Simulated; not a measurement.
# GeH$_{5}$F: geometry relaxation

GeH$_{5}$F, computed with RKS revPBE-D4/def2-SVP.

The input holds or restrains some coordinates. It belongs to a series of runs on one base structure; here: pulled along the bonds that form and break, towards end A.

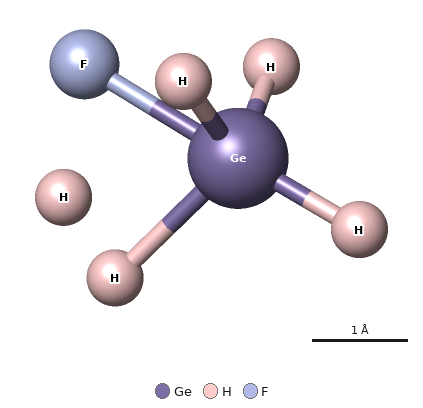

Figure 1. The starting structure (ball-and-stick view, seen at a tilt). Sticks mark near contacts.

**The input**
```yaml
crystal:
  periodic: [false, false, false]
  atoms:
    - { symbol: Ge, position_ang: [0.0, 0.0, 0.0] }
    - { symbol: H, position_ang: [0.0, 0.0, 1.9] }
    - { symbol: H, position_ang: [1.4616, 0.0, -0.5162] }
    - { symbol: H, position_ang: [-0.73, 1.2648, -0.5162] }
    - { symbol: H, position_ang: [-0.73, -1.2648, -0.5162] }
    - { symbol: F, position_ang: [-1.879, 0.0, 0.6243] }
    - { symbol: H, position_ang: [-1.0089, 0.0, 1.7574] }
basis:
  gaussian: { orbitals: def2-SVP }
hamiltonian:
  xc: revpbe
  dispersion: d4
relax:
  f_tol: 0.15
  max_steps: 25
  restrain:
    - { distance: [0, 5], at: 2.88, k: 30.0 }
    - { distance: [6, 1], at: 1.86, k: 30.0 }
    - { distance: [0, 1], at: 1.55, k: 30.0 }
    - { distance: [6, 5], at: 0.92, k: 30.0 }
```

Launch command:
```bash
dft run input.yaml --threads 1 --pin off --max-ram 2048MiB --backend cpu --events-out ev --progress --plain --runs-dir out
```

**Output**
```
The last accepted step is kept in [file] (removed where the run ends without a failure and the disk answers)
Engine: dft, aarch64-unknown-linux-gnu
Functional definition: revPBE
  parameter kappa = 1.245
  parameter beta = 0.06672455060314922
  exchange = pbe_x(kappa = kappa, mu = beta*pi^2/3)
  correlation = pbe_c(beta = beta)
789 factors; their error is unknown
mean field evaluation 1: about -59295.6566 eV, gradient 4.2e1 eV
mean field evaluation 2: about -59209.2065 eV, gradient 1.9e2 eV
mean field evaluation 4: about -59298.4523 eV, gradient 9.4e0 eV
mean field evaluation 8: about -59298.5596 eV, gradient 1.3e-1 eV
mean field evaluation 16: about -59298.5138 eV, gradient 3.7e-5 eV
mean field -59298.51382072 eV, -2179.1801889351 hartree, gradient 3.7e-5 eV, S^2 0.000000; 0 other end points of the search recorded, 0 dependent functions left out
the calculation of the forces begins
reference -59298.51385791 eV, -2179.1801903020 hartree; 23, 23 occupied and 48, 48 virtual orbitals, 789 factors
relax step   1: F+E_penalty+E_count = -59298.82305461 eV  Δ(F+E_penalty+E_count) = +0.000e0 eV  max|allowed force component| = 3.125e0 eV/Å  E_restraint = 28.47919226 eV  max|allowed force component, restraints' pulls added| = 3.418e1 eV/Å  Δτ_max = 0.0000 Å  (27 SCF iters, accepted)
  distance Ge 0 - F 5 = 1.9800 Å
  distance H 6 - H 1 = 1.0189 Å
  distance Ge 0 - H 1 = 1.9000 Å
  distance H 6 - F 5 = 1.4286 Å
these checks for a lower state are left out or cut short: starts, cluster_reference, orbital_swaps, neighbouring_geometries, increment
789 factors; their error is unknown
mean field -59299.26943086 eV, -2179.2079570957 hartree, gradient 1.7e-5 eV, S^2 0.000000; 0 other end points of the search recorded, 0 dependent functions left out
the calculation of the forces begins
reference -59299.26946803 eV, -2179.2079584618 hartree; 23, 23 occupied and 48, 48 virtual orbitals, 789 factors
relax step   2: F+E_penalty+E_count = -59299.53729486 eV  Δ(F+E_penalty+E_count) = -7.142e-1 eV  max|allowed force component| = 4.092e0 eV/Å  E_restraint = 13.29835213 eV  max|allowed force component, restraints' pulls added| = 2.388e1 eV/Å  Δτ_max = 0.1944 Å  (33 SCF iters, accepted)
  distance Ge 0 - F 5 = 2.2180 Å
  distance H 6 - H 1 = 1.3304 Å
  distance Ge 0 - H 1 = 1.8226 Å
  distance H 6 - F 5 = 1.2260 Å
these checks for a lower state are left out or cut short: starts, cluster_reference, orbital_swaps, neighbouring_geometries, increment
789 factors; their error is unknown
mean field evaluation 32: about -59300.2160 eV, gradient 1.2e-5 eV
mean field -59300.21595829 eV, -2179.2427413371 hartree, gradient 1.4e-5 eV, S^2 0.000000; 0 other end points of the search recorded, 0 dependent functions left out
the calculation of the forces begins
reference -59300.21599545 eV, -2179.2427427029 hartree; 23, 23 occupied and 48, 48 virtual orbitals, 789 factors
relax step   3: F+E_penalty+E_count = -59300.46737803 eV  Δ(F+E_penalty+E_count) = -9.301e-1 eV  max|allowed force component| = 4.307e0 eV/Å  E_restraint = 4.13094701 eV  max|allowed force component, restraints' pulls added| = 1.168e1 eV/Å  Δτ_max = 0.1949 Å  (32 SCF iters, accepted)
  distance Ge 0 - F 5 = 2.4630 Å
  distance H 6 - H 1 = 1.6102 Å
  distance Ge 0 - H 1 = 1.7204 Å
  distance H 6 - F 5 = 1.0204 Å
these checks for a lower state are left out or cut short: starts, cluster_reference, orbital_swaps, neighbouring_geometries, increment
789 factors; their error is unknown
mean field -59300.86954579 eV, -2179.2667602349 hartree, gradient 6.8e-5 eV, S^2 0.000000; 0 other end points of the search recorded, 0 dependent functions left out
the calculation of the forces begins
reference -59300.86958247 eV, -2179.2667615828 hartree; 23, 23 occupied and 48, 48 virtual orbitals, 789 factors
relax step   4: F+E_penalty+E_count = -59301.11020987 eV  Δ(F+E_penalty+E_count) = -6.428e-1 eV  max|allowed force component| = 3.212e0 eV/Å  E_restraint = 0.59876312 eV  max|allowed force component, restraints' pulls added| = 6.265e0 eV/Å  Δτ_max = 0.1949 Å  (29 SCF iters, accepted)
  distance Ge 0 - F 5 = 2.6948 Å
  distance H 6 - H 1 = 1.8088 Å
  distance Ge 0 - H 1 = 1.6047 Å
  distance H 6 - F 5 = 0.9246 Å
these checks for a lower state are left out or cut short: starts, cluster_reference, orbital_swaps, neighbouring_geometries, increment
789 factors; their error is unknown
mean field -59301.28259278 eV, -2179.2819394315 hartree, gradient 2.1e-5 eV, S^2 0.000000; 0 other end points of the search recorded, 0 dependent functions left out
the calculation of the forces begins
reference -59301.28262919 eV, -2179.2819407697 hartree; 23, 23 occupied and 48, 48 virtual orbitals, 789 factors
relax step   5: F+E_penalty+E_count = -59301.51416791 eV  Δ(F+E_penalty+E_count) = -4.040e-1 eV  max|allowed force component| = 8.887e-1 eV/Å  E_restraint = 0.00616226 eV  max|allowed force component, restraints' pulls added| = 1.206e0 eV/Å  Δτ_max = 0.1921 Å  (26 SCF iters, accepted)
  distance Ge 0 - F 5 = 2.8649 Å
  distance H 6 - H 1 = 1.8671 Å
  distance Ge 0 - H 1 = 1.5609 Å
  distance H 6 - F 5 = 0.9238 Å
these checks for a lower state are left out or cut short: starts, cluster_reference, orbital_swaps, neighbouring_geometries, increment
789 factors; their error is unknown
mean field -59301.33770731 eV, -2179.2839648531 hartree, gradient 7.3e-6 eV, S^2 0.000000; 0 other end points of the search recorded, 0 dependent functions left out
the calculation of the forces begins
reference -59301.33774423 eV, -2179.2839662099 hartree; 23, 23 occupied and 48, 48 virtual orbitals, 789 factors
relax step   6: F+E_penalty+E_count = -59301.56309538 eV  Δ(F+E_penalty+E_count) = -4.893e-2 eV  max|allowed force component| = 5.604e-1 eV/Å  E_restraint = 0.00482058 eV  max|allowed force component, restraints' pulls added| = 3.698e-1 eV/Å  Δτ_max = 0.1539 Å  (25 SCF iters, accepted)
  distance Ge 0 - F 5 = 2.8873 Å
  distance H 6 - H 1 = 1.8585 Å
  distance Ge 0 - H 1 = 1.5558 Å
  distance H 6 - F 5 = 0.9353 Å
these checks for a lower state are left out or cut short: starts, cluster_reference, orbital_swaps, neighbouring_geometries, increment
789 factors; their error is unknown
mean field -59301.33909397 eV, -2179.2840158121 hartree, gradient 4.0e-5 eV, S^2 0.000000; 0 other end points of the search recorded, 0 dependent functions left out
the calculation of the forces begins
reference -59301.33913095 eV, -2179.2840171711 hartree; 23, 23 occupied and 48, 48 virtual orbitals, 789 factors
relax step   7: F+E_penalty+E_count = -59301.56487248 eV  Δ(F+E_penalty+E_count) = -1.777e-3 eV  max|allowed force component| = 5.334e-1 eV/Å  E_restraint = 0.00269619 eV  max|allowed force component, restraints' pulls added| = 1.699e-1 eV/Å  Δτ_max = 0.0429 Å  (23 SCF iters, accepted)
  distance Ge 0 - F 5 = 2.8876 Å
  distance H 6 - H 1 = 1.8610 Å
  distance Ge 0 - H 1 = 1.5542 Å
  distance H 6 - F 5 = 0.9301 Å
these checks for a lower state are left out or cut short: starts, cluster_reference, orbital_swaps, neighbouring_geometries, increment
789 factors; their error is unknown
mean field evaluation 64: about -59301.3723 eV, gradient 2.3e0 eV
mean field -59301.34346525 eV, -2179.2841764536 hartree, gradient 4.7e-5 eV, S^2 0.000000; 0 other end points of the search recorded, 0 dependent functions left out
the calculation of the forces begins
reference -59301.34350219 eV, -2179.2841778113 hartree; 23, 23 occupied and 48, 48 virtual orbitals, 789 factors
relax step   8: F+E_penalty+E_count = -59301.56937177 eV  Δ(F+E_penalty+E_count) = -4.499e-3 eV  max|allowed force component| = 3.481e-1 eV/Å  E_restraint = 0.00417193 eV  max|allowed force component, restraints' pulls added| = 2.731e-1 eV/Å  Δτ_max = 0.0360 Å  (22 SCF iters, accepted)
  distance Ge 0 - F 5 = 2.8867 Å
  distance H 6 - H 1 = 1.8576 Å
  distance Ge 0 - H 1 = 1.5549 Å
  distance H 6 - F 5 = 0.9343 Å
these checks for a lower state are left out or cut short: starts, cluster_reference, orbital_swaps, neighbouring_geometries, increment
789 factors; their error is unknown
mean field -59301.34301985 eV, -2179.2841600857 hartree, gradient 3.8e-5 eV, S^2 0.000000; 0 other end points of the search recorded, 0 dependent functions left out
the calculation of the forces begins
reference -59301.34305681 eV, -2179.2841614437 hartree; 23, 23 occupied and 48, 48 virtual orbitals, 789 factors
relax step   9: F+E_penalty+E_count = -59301.56881463 eV  Δ(F+E_penalty+E_count) = +5.571e-4 eV  max|allowed force component| = 4.753e-1 eV/Å  E_restraint = 0.00306089 eV  max|allowed force component, restraints' pulls added| = 2.743e-3 eV/Å  Δτ_max = 0.0065 Å  (25 SCF iters, accepted)
```

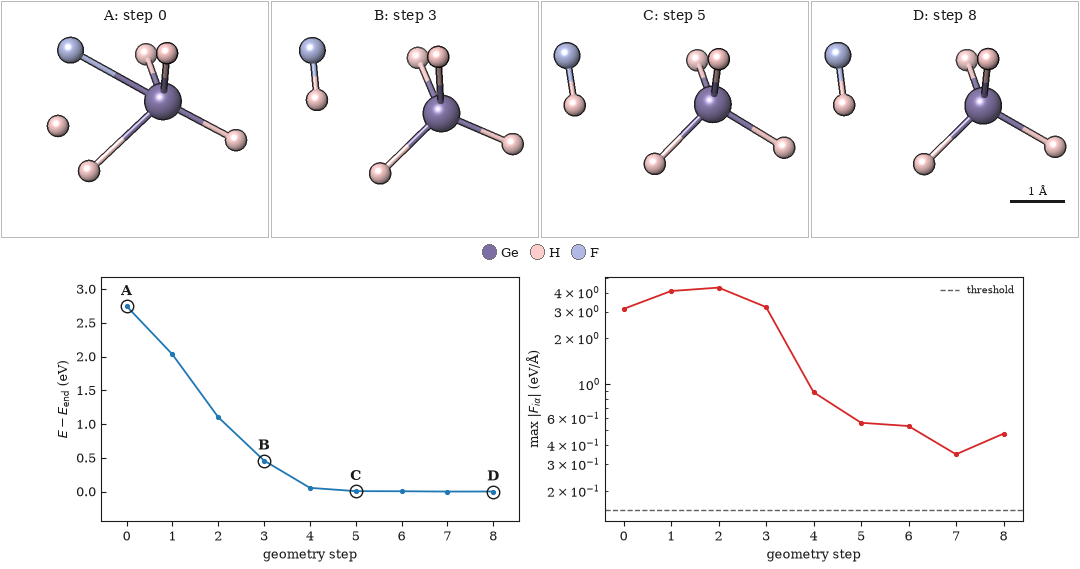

Figure 2. Frames of the restrained relaxation (ball-and-stick view, seen at a tilt) above the curves, on which the letters mark them (the first geometry is step 0 here and step 1 in the log).

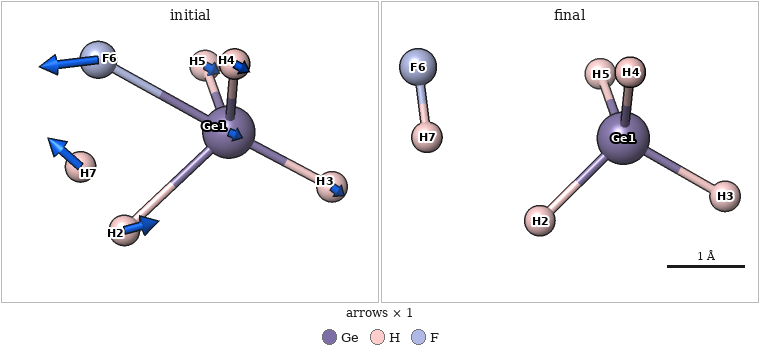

Figure 3. Before (left) and after (right) the restrained relaxation, at one scale (ball-and-stick view, seen at a tilt). The blue arrows give the displacements, at true length. After 8 geometry steps the energy has fallen by 2.746 eV. Largest force component: 3.1 eV/Å at the start, 0.48 eV/Å at the end. F6 moves most after the best rigid fit: 0.81 Å. Largest moves by element: F 0.81 Å, H 0.59 Å, Ge 0.21 Å. Among the contacts that change: Ge1–F6 1.980 → 2.888 Å, F6–H7 1.429 → 0.931 Å, Ge1–H2 1.900 → 1.554 Å, Ge1–H4 1.549 → 1.544 Å. New bonds form: F6–H7 (1.43 → 0.93 Å). Bonds break: Ge1–F6 (1.98 → 2.89 Å). Among the angles that change: H2–Ge1–H3 109.5° → 106.3°, H4–Ge1–H5 109.5° → 111.9°. (Atoms are counted from 1 in the order of the input.)

```
  distance Ge 0 - F 5 = 2.8876 Å
  distance H 6 - H 1 = 1.8603 Å
  distance Ge 0 - H 1 = 1.5541 Å
  distance H 6 - F 5 = 0.9313 Å
789 factors; their error is unknown
mean field -59301.34301985 eV, -2179.2841600857 hartree, gradient 3.8e-5 eV, S^2 0.000000; 1 other end points of the search recorded, 0 dependent functions left out
the calculation of the forces begins
reference -59301.34305681 eV, -2179.2841614437 hartree; 23, 23 occupied and 48, 48 virtual orbitals, 789 factors
Total energy: -59301.56885158 eV, -2179.2924592485 hartree
Atom 0 at     0.201202    -0.000004    -0.072325 Å, force     0.201554    -0.000050    -0.225206 eV/Å
Atom 1 at     0.202087    -0.000021     1.481784 Å, force     0.008787     0.000015     0.121887 eV/Å
Atom 2 at     1.692677    -0.000003    -0.509305 Å, force     0.001348     0.000011    -0.000266 eV/Å
Atom 3 at    -0.487339     1.279470    -0.595224 Å, force     0.000292     0.000525    -0.000797 eV/Å
Atom 4 at    -0.487348    -1.279461    -0.595256 Å, force     0.000316    -0.000499    -0.000792 eV/Å
Atom 5 at    -2.375482    -0.000075     1.231182 Å, force    -0.475322    -0.000035    -0.101698 eV/Å
Atom 6 at    -1.632096     0.000094     1.792243 Å, force     0.263026     0.000033     0.206871 eV/Å
Dipole moment:     0.214744     0.000054     0.148339 e Å
```

**Trajectory as extended XYZ (Å, eV, eV/Å), 9 frames, from step=1 to step=9**
```
7
Properties=species:S:1:pos:R:3:forces:R:3 step=1 energy=-59298.82306
Ge    0.0000    0.0000    0.0000   -1.3933   0.0000  -1.6092
H     0.0000    0.0000    1.9000   -0.2265   0.0000  -0.1425
H     1.4616    0.0000   -0.5162    0.7179   0.0000   0.9210
H    -0.7300    1.2648   -0.5162    1.0190   0.5902  -0.4340
H    -0.7300   -1.2648   -0.5162    1.0190  -0.5902  -0.4340
F    -1.8790    0.0000    0.6243   -1.2327   0.0000   3.1245
H    -1.0089    0.0000    1.7574    0.0966   0.0000  -1.4257
7
Properties=species:S:1:pos:R:3:forces:R:3 step=2 energy=-59299.53730
Ge    0.1016    0.0000    0.0160   -2.3280   0.0000  -0.1554
H     0.1359    0.0000    1.8382   -0.1203   0.0000  -1.3461
H     1.4818    0.0000   -0.5112    1.7121   0.0000  -0.0132
H    -0.7150    1.2640   -0.5171    1.0650  -0.1843   0.1318
H    -0.7150   -1.2640   -0.5171    1.0650   0.1843   0.1318
F    -1.9913    0.0000    0.7507    0.6742   0.0000   4.0915
H    -1.1843    0.0000    1.6737   -2.0680   0.0000  -2.8403
7
Properties=species:S:1:pos:R:3:forces:R:3 step=3 energy=-59300.46738
Ge    0.2193    0.0000    0.0339   -4.3069   0.0000   0.6706
H     0.2377    0.0000    1.7542    0.1418   0.0000  -1.5490
H     1.5161    0.0000   -0.5228    2.9898   0.0000  -0.9099
H    -0.7012    1.2533   -0.5092    1.2554  -0.6572   0.4399
H    -0.7012   -1.2533   -0.5092    1.2554   0.6572   0.4399
F    -2.0919    0.0000    0.8850    0.7416   0.0000   2.6841
H    -1.3652    0.0000    1.6013   -2.0770   0.0000  -1.7757
7
Properties=species:S:1:pos:R:3:forces:R:3 step=4 energy=-59301.11021
Ge    0.2731    0.0000    0.0368   -3.2118   0.0000  -0.1873
H     0.3014    0.0000    1.6413    0.0909   0.0000  -0.6214
H     1.6027    0.0000   -0.5546    1.7648   0.0000  -0.5738
H    -0.6593    1.2277   -0.4907    1.0471  -0.5266   0.4163
H    -0.6593   -1.2277   -0.4907    1.0471   0.5266   0.4163
F    -2.2386    0.0000    1.0133   -1.1971   0.0000  -0.0977
H    -1.5063    0.0000    1.5777    0.4591   0.0000   0.6478
7
Properties=species:S:1:pos:R:3:forces:R:3 step=5 energy=-59301.51417
Ge    0.2300    0.0000   -0.0409    0.0852   0.0000   0.0699
H     0.2687    0.0000    1.5194    0.0665   0.0000   0.0560
H     1.6732    0.0000   -0.5755    0.1674   0.0000  -0.0192
H    -0.5431    1.2385   -0.4764   -0.0226   0.3736  -0.1811
H    -0.5431   -1.2385   -0.4764   -0.0226  -0.3736  -0.1811
F    -2.3774    0.0000    1.1461   -0.8887   0.0000  -0.2837
H    -1.5946    0.0000    1.6367    0.6147   0.0000   0.5392
7
Properties=species:S:1:pos:R:3:forces:R:3 step=6 energy=-59301.56309
Ge    0.1774    0.0000   -0.0859    0.5604   0.0000  -0.1149
H     0.2091    0.0000    1.4695   -0.0894   0.0000   0.1275
H     1.6900    0.0000   -0.4852   -0.1426   0.0000  -0.0413
H    -0.4784    1.2970   -0.6000   -0.0716  -0.0225  -0.0342
H    -0.4784   -1.2970   -0.6000   -0.0716   0.0225  -0.0342
F    -2.3842    0.0000    1.2464   -0.3041   0.0000   0.0037
H    -1.6218    0.0000    1.7882    0.1188   0.0000   0.0934
7
Properties=species:S:1:pos:R:3:forces:R:3 step=7 energy=-59301.56487
Ge    0.2172    0.0000   -0.0698    0.0371   0.0000  -0.2513
H     0.1831    0.0000    1.4840    0.1085   0.0000   0.0980
H     1.7017    0.0000   -0.5257    0.0200   0.0000   0.0495
H    -0.4880    1.2690   -0.5984    0.0372   0.0257   0.0047
H    -0.4880   -1.2690   -0.5984    0.0372  -0.0257   0.0047
F    -2.3643    0.0000    1.2241   -0.5334   0.0000  -0.1342
H    -1.6478    0.0000    1.8172    0.2934   0.0000   0.2287
7
Properties=species:S:1:pos:R:3:forces:R:3 step=8 energy=-59301.56937
Ge    0.1989    0.0000   -0.0712    0.2442   0.0000  -0.2212
H     0.2046    0.0000    1.4837   -0.0023   0.0000   0.1133
H     1.6913    0.0000   -0.5096   -0.0159   0.0000   0.0051
H    -0.4876    1.2799   -0.5935   -0.0091   0.0077  -0.0028
H    -0.4876   -1.2799   -0.5935   -0.0091  -0.0077  -0.0028
F    -2.3779    0.0000    1.2300   -0.3481   0.0000  -0.0086
H    -1.6280    0.0000    1.7872    0.1403   0.0000   0.1170
7
Properties=species:S:1:pos:R:3:forces:R:3 step=9 energy=-59301.56881
Ge    0.2012    0.0000   -0.0723    0.2016  -0.0001  -0.2252
H     0.2021    0.0000    1.4818    0.0088   0.0000   0.1219
H     1.6927    0.0000   -0.5093    0.0013   0.0000  -0.0003
H    -0.4873    1.2795   -0.5952    0.0003   0.0005  -0.0008
H    -0.4873   -1.2795   -0.5953    0.0003  -0.0005  -0.0008
F    -2.3755   -0.0001    1.2312   -0.4753   0.0000  -0.1017
H    -1.6321    0.0001    1.7922    0.2630   0.0000   0.2069
```

**Results in brief**

| quantity | value |
| --- | --- |
| outcome | converged under the restraints of the input |
| total energy | −59301.5689 eV |
| mean-field energy | −59301.3431 eV |
| largest force (length of the vector) at the end, held atoms and coordinates included | 0.486 eV/Å |
| hardware | 1 thread of Arm Neoverse N1, 24 GiB of memory available, shared host |
| wall time | 24 s |
| peak memory | 0.12 GiB |
